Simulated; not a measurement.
# Single-point calculation, with input and output: KClO₄

KClO₄ (Pnma, 24 atoms in the cell), computed with DFT PBEsol, scalar-relativistic, plane waves, PAW, no spin polarisation.

The structure derives from an entry of the Crystallography Open Database. Figures and captions count atoms from 1; the log counts them from 0 in places.

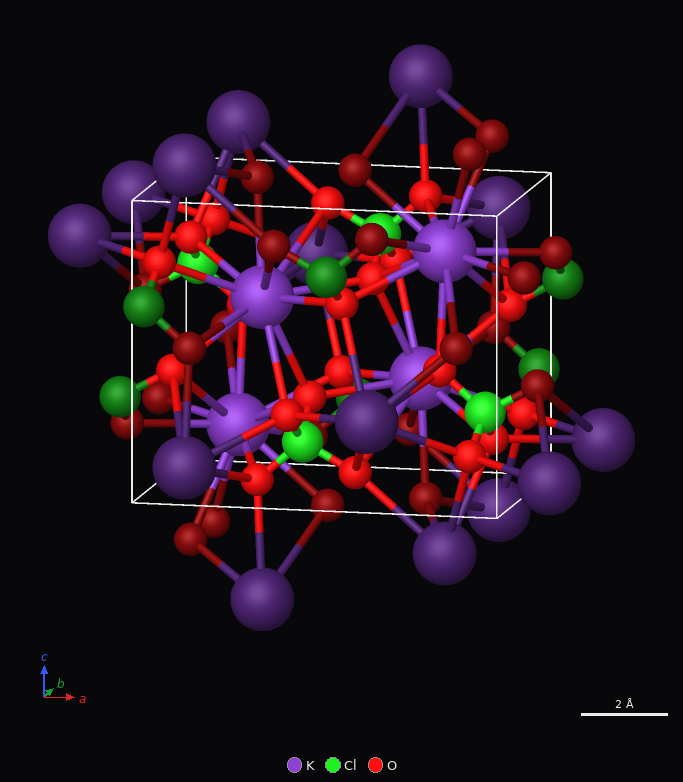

The structure as given in the input (ball-and-stick view of the cell of the calculation, seen slightly off an axis; neighbours outside the cell are drawn fainter). An atom can appear more than once, as a periodic image.

### Input
```yaml
crystal:
  lattice:
    - [8.7684, 0.0, 0.0]
    - [0.0, 5.6237, 0.0]
    - [0.0, 0.0, 7.2039]
  atoms:
    - { symbol: K, position: [0.31965, 0.25, 0.66139] }
    - { symbol: K, position: [0.18035, 0.75, 0.16139] }
    - { symbol: K, position: [0.81965, 0.25, 0.83861] }
    - { symbol: K, position: [0.68035, 0.75, 0.33861] }
    - { symbol: Cl, position: [0.43049, 0.25, 0.18838] }
    - { symbol: Cl, position: [0.06951, 0.75, 0.68838] }
    - { symbol: Cl, position: [0.93049, 0.25, 0.31162] }
    - { symbol: Cl, position: [0.56951, 0.75, 0.81162] }
    - { symbol: O, position: [0.306, 0.25, 0.0571] }
    - { symbol: O, position: [0.194, 0.75, 0.5571] }
    - { symbol: O, position: [0.806, 0.25, 0.4429] }
    - { symbol: O, position: [0.694, 0.75, 0.9429] }
    - { symbol: O, position: [0.5746, 0.25, 0.0939] }
    - { symbol: O, position: [0.9254, 0.75, 0.5939] }
    - { symbol: O, position: [0.0746, 0.25, 0.4061] }
    - { symbol: O, position: [0.4254, 0.75, 0.9061] }
    - { symbol: O, position: [0.41911, 0.0406, 0.3056] }
    - { symbol: O, position: [0.08089, 0.9594, 0.8056] }
    - { symbol: O, position: [0.91911, 0.4594, 0.1944] }
    - { symbol: O, position: [0.58089, 0.5406, 0.6944] }
    - { symbol: O, position: [0.58089, 0.9594, 0.6944] }
    - { symbol: O, position: [0.91911, 0.0406, 0.1944] }
    - { symbol: O, position: [0.08089, 0.5406, 0.8056] }
    - { symbol: O, position: [0.41911, 0.4594, 0.3056] }
basis:
  ecutwfc: 420
kpoints:
  mp_grid: { grid: [2, 4, 4] }
hamiltonian:
  xc: pbesol
scf:
  occupations: { method: gaussian, width: 0.1 }
output:
  forces: true
  stress: true
  eigenvalues: true
```

Command:
```bash
dft run input.yaml --threads 8 --pin off --max-ram 22528MiB --backend cpu --events-out ev --progress --plain --runs-dir out
```

### Log
```
Engine: dft, x86_64-unknown-linux-gnu
Pseudopotentials: kind: paw
Pseudopotential: K, paw, valence charge 9, recommended cutoff 420 eV (normal), K.paw
Pseudopotential: Cl, paw, valence charge 7, recommended cutoff 420 eV (normal), Cl.paw
Pseudopotential: O, paw, valence charge 6, recommended cutoff 420 eV (normal), O.paw
Functional definition: PBEsol
  exchange = pbesol_x
  correlation = pbesol_c
Crystal: 24 atoms, lattice volume = 355.230 Å³
Basis set: ecut = 420 eV, 6951 PW (Γ), exchange–correlation on 120×80×100 points (8 copies of the dense FFT grid, shifted against one another)
Bands: 104, of which v1, the nominal top of the filled ones, is band 80 counted from 1 (79 counted from 0)
Symmetry: 8 space group operations
Space group: Pnma (ITA 62), of the structure as read, at distance tolerance 7.1e-5 Å
k-points: 18 of 32
Non-local potential: K, projectors of the file, l = 0: 3, l = 1: 2, l = 2: 2
Non-local potential: Cl, projectors of the file, l = 0: 2, l = 1: 2, l = 2: 2
Non-local potential: O, projectors of the file, l = 0: 2, l = 1: 2, l = 2: 1
PAW form: soft (Blöchl's): semilocal exchange-correlation on the pseudo side does not see the compensation charge
PAW frozen core: K, regenerated for the run's functional, and the local potential with it (the file was generated under x = pbe(κ = 0.804, μ = 0.2195149727645171), c = pbe(β = 0.06672455060314922))
PAW frozen core: Cl, regenerated for the run's functional, and the local potential with it (the file was generated under x = pbe(κ = 0.804, μ = 0.2195149727645171), c = pbe(β = 0.06672455060314922))
PAW frozen core: O, regenerated for the run's functional, and the local potential with it (the file was generated under x = pbe(κ = 0.804, μ = 0.2195149727645171), c = pbe(β = 0.06672455060314922))
PAW one-centre angular grid: K, 110 points (default); XC on 64 Gauss nodes
PAW one-centre angular grid: Cl, 110 points (default); XC on 64 Gauss nodes
PAW one-centre angular grid: O, 110 points (default); XC on 64 Gauss nodes
Initial density: superposition of atomic densities (neutral atoms: chi_scale 0, normalization atom), corrected by the library's trained network
Initial wavefunctions: pseudopotential atomic-orbital guess
Functional: x = pbesol(κ = 0.804, μ = 0.12345679012345678), c = pbesol(β = 0.046)
SCF iter   1: F=—  HF=-19257.826091 eV  |F-HF|=—  |Δ(HF+E_count)|=         —  Δρ=1.06e-2  dr2=2.84e-1  ethr=1.77e-3  ⟨swp⟩=8.7  Hψ=9587  notcnv=0  defer=5
preconditioner: auto → Resta (q_TF=auto, 2.389 Å⁻¹)  ε∞=3.2  [insulator: Δε(μ)=5.923 eV  Ē_g=15.899 eV  σ=0.100 eV  W_gap=1.00  n_scr=78 (ndim 8)  ℏωp=23.6 eV  f_vac=0.103  D(μ)=0.00/eV (n_scr^D=0)  ε∞_Penn≈3.2]
SCF iter   2: F=—  HF=-19257.760156 eV  |F-HF|=—  |Δ(HF+E_count)|=   6.59e-2  Δρ=1.99e-3  dr2=9.59e-3  ethr=1.78e-4  ⟨swp⟩=2.0  Hψ=3100  notcnv=0  defer=335
SCF iter   3: F=—  HF=-19257.763194 eV  |F-HF|=—  |Δ(HF+E_count)|=   3.04e-3  Δρ=8.83e-4  dr2=2.04e-3  ethr=6.00e-6  ⟨swp⟩=2.0  Hψ=2609  notcnv=0  defer=149
automatic band count: iteration 3 solves 93 bands in place of 104: the levels show a gap, and the empty bands left out lie too high to hold charge; the band table lists the bands solved (type scf.n_extra_bands for more)
SCF iter   4: F=—  HF=-19257.764782 eV  |F-HF|=—  |Δ(HF+E_count)|=   1.59e-3  Δρ=3.54e-4  dr2=3.01e-4  ethr=1.28e-6  ⟨swp⟩=2.0  Hψ=2602  notcnv=0  defer=149
SCF iter   5: F=—  HF=-19257.764886 eV  |F-HF|=—  |Δ(HF+E_count)|=   1.04e-4  Δρ=1.18e-4  dr2=4.70e-5  ethr=1.88e-7  ⟨swp⟩=2.0  Hψ=2870  notcnv=0  defer=149
SCF iter   6: F=—  HF=-19257.764027 eV  |F-HF|=—  |Δ(HF+E_count)|=   8.59e-4  Δρ=3.15e-5  dr2=3.62e-6  ethr=2.94e-8  ⟨swp⟩=2.0  Hψ=2788  notcnv=0  defer=149
SCF iter   7: F=—  HF=-19257.764034 eV  |F-HF|=—  |Δ(HF+E_count)|=   6.85e-6  Δρ=7.21e-6  dr2=2.07e-7  ethr=2.26e-9  ⟨swp⟩=2.0  Hψ=2584  notcnv=0  defer=149
SCF iter   8: F=-19257.764034 eV  HF=-19257.764034 eV  |F-HF|=2.14e-8  |Δ(HF+E_count)|=   3.54e-7  Δρ=4.83e-6  dr2=6.84e-8  ethr=6.25e-11  ⟨swp⟩=10.6  Hψ=7725  notcnv=0
SCF 1 converged in 8 iterations: F = -19257.764034 eV  dr2 = 6.84e-8
  greatest PAW one-centre occupation: 0.986 electrons in one spin orbital (limit 2), on the K atom at site 3 (counted from 0), in its partial waves of l = 0
```

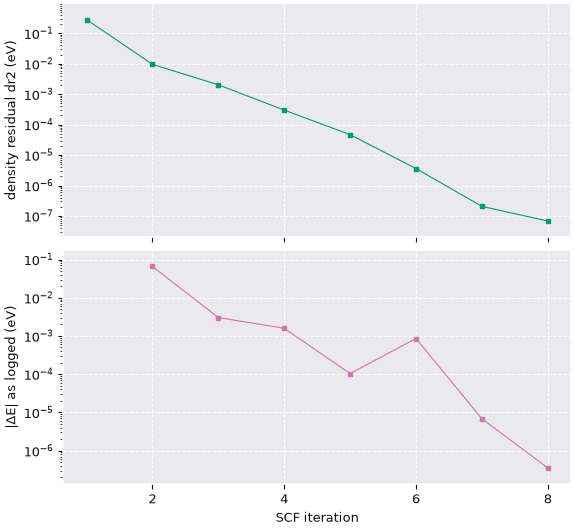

Convergence of the self-consistent field: density residual dr2 and size of the energy change against the SCF iteration. The residual falls at every step.

```
SCF converged after 8 iterations
Free energy (F): -19257.764034 eV
Harris-Foulkes:  -19257.764034 eV  (|F-HF|=2.14e-8)
Internal energy: -19257.764034 eV  (E = F + TS)
E sigma→0 (E₀):  -19257.764034 eV
Fermi energy:    5.378230 eV
--- Per-component energies (eV) ---
  E_band       = -1113.958904
  E_kinetic    = 4521.047991
  E_local      = -10991.128554  (includes V_loc(G=0)·N_el)
  E_nonlocal   = 951.754570
  E_hartree    = 3867.892703
  E_xc         = -2123.300313
  E_vxc        = -2636.155128  (∫ρ·V_xc dr)
  E_paw        = -8062.680164  (= ΣΔE_a)
  E_vpaw       = -695.302079  (= ΣTr[D̂ρ^β])
  E_aug_tail   = 0.039255  (compensation charges beyond the density's cutoff)
  E_ewald      = -7422.699397
  E_core_change = 1.309876  (= ΣΔE_core)
  E_smearing   = -0.000000  (= −TS)
  E_closure    = 0.000000  (closes the sum)
  Σ components = -19257.764034   (vs F -19257.764034, Δ=0.00e0)
--- Forces (eV/Å), atoms counted from 1 ---
  atom   1  K     -0.00696716     0.00000000    -0.01130013
  atom   2  K      0.00696716     0.00000000    -0.01130013
  atom   3  K     -0.00696716     0.00000000     0.01130013
  atom   4  K      0.00696716     0.00000000     0.01130013
  atom   5  Cl    -0.07561276     0.00000000     0.12403204
  atom   6  Cl     0.07561276     0.00000000     0.12403204
  atom   7  Cl    -0.07561276     0.00000000    -0.12403204
  atom   8  Cl     0.07561276     0.00000000    -0.12403204
  atom   9  O     -0.37867495     0.00000000    -0.35352010
  atom  10  O      0.37867495     0.00000000    -0.35352010
  atom  11  O     -0.37867495     0.00000000     0.35352010
  atom  12  O      0.37867495     0.00000000     0.35352010
  atom  13  O      0.54202067     0.00000000    -0.32571780
  atom  14  O     -0.54202067     0.00000000    -0.32571780
  atom  15  O      0.54202067     0.00000000     0.32571780
  atom  16  O     -0.54202067     0.00000000     0.32571780
  atom  17  O     -0.04206847    -0.41685715     0.26971406
  atom  18  O      0.04206847     0.41685715     0.26971406
  atom  19  O     -0.04206847     0.41685715    -0.26971406
  atom  20  O      0.04206847    -0.41685715    -0.26971406
  atom  21  O      0.04206847     0.41685715    -0.26971406
  atom  22  O     -0.04206847    -0.41685715    -0.26971406
  atom  23  O      0.04206847    -0.41685715     0.26971406
  atom  24  O     -0.04206847     0.41685715     0.26971406
  max |Σ_I F_I| component: 5.55e-17 eV/Å
--- Stress (GPa, compression-positive) ---
        2.412398       0.000000       0.000000
        0.000000       2.186138       0.000000
        0.000000       0.000000       2.276676
  P = ⅓ Tr σ = 2.2917 GPa (22.917 kbar)
--- Band table (eV; the first three rows and the last of 18) ---
  k-point 0: bands = ["-24.3172", "-24.2849", "-24.2830", "-24.2794", "-23.7117", "-23.6975", "-23.6880", "-23.6742", "-17.4364", "-17.4106", "-17.3739", "-17.3611", "-17.2956", "-17.2535", "-17.2484", "-17.2390", "-17.2116", "-17.1985", "-17.1758", "-17.1724", "-8.2155", "-8.0313", "-7.9713", "-7.9199", "-7.9121", "-7.9085", "-7.8959", "-7.8785", "-7.8650", "-7.8617", "-7.8512", "-7.8507", "-7.2922", "-6.8316", "-6.7604", "-6.5879", "-4.7134", "-4.6615", "-4.5527", "-4.5455", "-4.5426", "-4.5052", "-4.3913", "-4.3771", "-4.3227", "-4.2730", "-4.2606", "-4.2359", "-0.8865", "-0.8862", "-0.7945", "-0.7072", "-0.6328", "-0.6108", "-0.5984", "-0.5460", "-0.5450", "-0.5345", "-0.4208", "-0.4196", "-0.3751", "-0.2162", "0.0188", "0.0337", "0.2057", "0.2062", "0.2578", "0.3111", "1.8191", "2.0435", "2.0839", "2.1238", "2.1343", "2.1510", "2.2129", "2.2191", "2.2728", "2.2842", "2.2950", "2.3370", "8.3906", "9.5471", "9.8019", "9.8068", "9.8094", "10.0647", "10.1509", "10.2542", "10.2798", "10.2958", "10.4222", "10.4551", "10.4582"]
  k-point 1: bands = ["-24.3111", "-24.2870", "-24.2833", "-24.2791", "-23.7136", "-23.7032", "-23.6847", "-23.6753", "-17.4344", "-17.4176", "-17.3680", "-17.3608", "-17.2866", "-17.2514", "-17.2479", "-17.2460", "-17.2071", "-17.1961", "-17.1797", "-17.1755", "-8.2081", "-8.0668", "-8.0066", "-7.9713", "-7.9163", "-7.9071", "-7.9016", "-7.8982", "-7.8811", "-7.8755", "-7.8575", "-7.8562", "-7.1169", "-6.7762", "-6.7678", "-6.6099", "-4.6865", "-4.6056", "-4.5772", "-4.5525", "-4.5186", "-4.4729", "-4.4716", "-4.3551", "-4.3216", "-4.3017", "-4.2693", "-4.2636", "-0.8681", "-0.8547", "-0.7795", "-0.6806", "-0.6787", "-0.6456", "-0.5916", "-0.5512", "-0.5427", "-0.5205", "-0.3985", "-0.3731", "-0.2834", "-0.2620", "0.0056", "0.0458", "0.1066", "0.1790", "0.2091", "0.2898", "1.8342", "2.0546", "2.1014", "2.1158", "2.1258", "2.1547", "2.2184", "2.2198", "2.2384", "2.2489", "2.3223", "2.3646", "8.6791", "9.5436", "9.6844", "9.7768", "9.9530", "10.1287", "10.1464", "10.1740", "10.3067", "10.3676", "10.4406", "10.4432", "10.4600"]
  k-point 2: bands = ["-24.2978", "-24.2978", "-24.2804", "-24.2804", "-23.7118", "-23.7118", "-23.6793", "-23.6793", "-17.4280", "-17.4280", "-17.3619", "-17.3619", "-17.2651", "-17.2651", "-17.2484", "-17.2484", "-17.1973", "-17.1973", "-17.1819", "-17.1819", "-8.1532", "-8.1532", "-8.0477", "-8.0477", "-7.9048", "-7.9048", "-7.9031", "-7.9031", "-7.8743", "-7.8743", "-7.8668", "-7.8668", "-6.8675", "-6.8675", "-6.6832", "-6.6832", "-4.6317", "-4.6317", "-4.5420", "-4.5420", "-4.4722", "-4.4722", "-4.4298", "-4.4298", "-4.3714", "-4.3714", "-4.2581", "-4.2581", "-0.7909", "-0.7909", "-0.7673", "-0.7673", "-0.7356", "-0.7356", "-0.5008", "-0.5008", "-0.4961", "-0.4961", "-0.3457", "-0.3457", "-0.2719", "-0.2719", "-0.0671", "-0.0671", "0.1123", "0.1123", "0.2400", "0.2400", "1.9275", "1.9275", "2.1244", "2.1244", "2.1445", "2.1445", "2.1971", "2.1971", "2.2808", "2.2808", "2.3370", "2.3370", "9.3423", "9.3423", "9.5865", "9.5865", "10.0852", "10.0852", "10.2495", "10.2495", "10.3006", "10.3006", "10.3759", "10.3759", "10.4729"]
  k-point 17: bands = ["-24.2827", "-24.2827", "-24.2827", "-24.2827", "-23.7017", "-23.7017", "-23.7017", "-23.7017", "-17.3965", "-17.3965", "-17.3965", "-17.3965", "-17.2620", "-17.2620", "-17.2620", "-17.2620", "-17.1930", "-17.1930", "-17.1930", "-17.1930", "-8.0731", "-8.0731", "-8.0731", "-8.0731", "-7.8943", "-7.8943", "-7.8943", "-7.8943", "-7.8727", "-7.8727", "-7.8727", "-7.8727", "-6.7183", "-6.7183", "-6.7183", "-6.7183", "-4.6245", "-4.6245", "-4.6245", "-4.6245", "-4.4259", "-4.4259", "-4.4259", "-4.4259", "-4.3203", "-4.3203", "-4.3203", "-4.3203", "-0.8532", "-0.8532", "-0.8532", "-0.8532", "-0.5943", "-0.5943", "-0.5943", "-0.5943", "-0.4288", "-0.4288", "-0.4288", "-0.4288", "-0.1765", "-0.1765", "-0.1765", "-0.1765", "0.1259", "0.1259", "0.1259", "0.1259", "1.9531", "1.9531", "1.9531", "1.9531", "2.1131", "2.1131", "2.1131", "2.1131", "2.2700", "2.2700", "2.2700", "2.2700", "9.7409", "9.7409", "9.7409", "9.7409", "10.4038", "10.4038", "10.4038", "10.4038", "10.6012", "10.6012", "10.6012", "10.6012", "10.6475"]
```

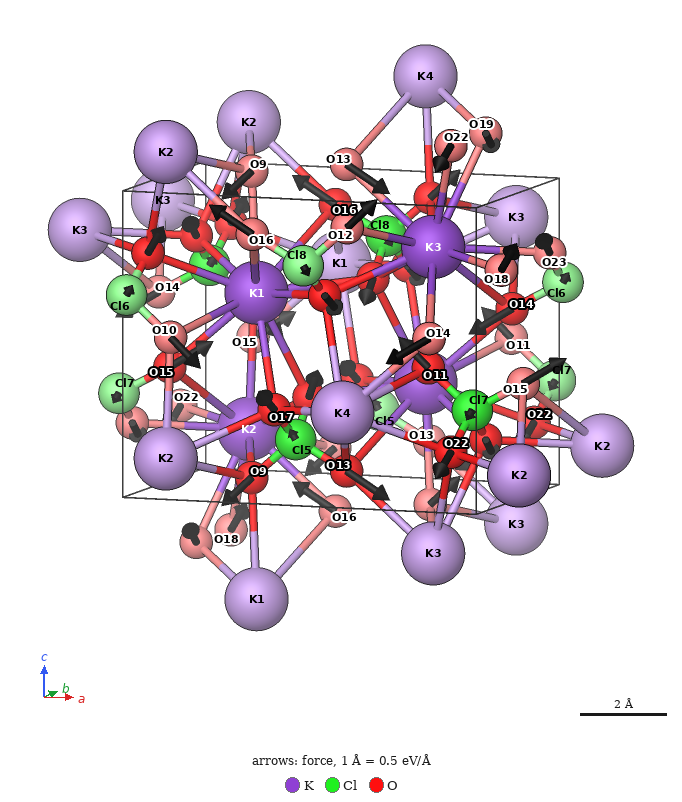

Forces on the atoms as black arrows (ball-and-stick view of the cell of the calculation, seen slightly off an axis; neighbours outside the cell are drawn fainter; atoms are numbered from 1 in the order of the input); the smallest are left out. The largest act on O13, O14, O15, O16 (0.63 eV/Å); O9, O10, O11, O12 (0.52 eV/Å); O17, O18, O19, O20, O21, O22 and 2 more (0.50 eV/Å). The geometry is not a stationary point of this energy.

### Summary

| quantity | value |
| --- | --- |
| outcome | converged |
| space group (tolerance 0.01 Å) | Pnma (62) |
| electrons treated | 160 |
| free energy | −19257.7640 eV |
| Fermi energy | 5.378 eV |
| gap on the k-point mesh | 6.03 eV |
| pressure | 2.29 GPa |
| largest force (length of the vector) | 0.632 eV/Å |
| hardware | 8 threads of Intel Xeon @ 2.50GHz (Skylake/Cascade Lake), 189 GiB of memory available, shared host |
| wall time | 13 s (CPU time 84 s) |
| peak memory | 1.9 GiB |
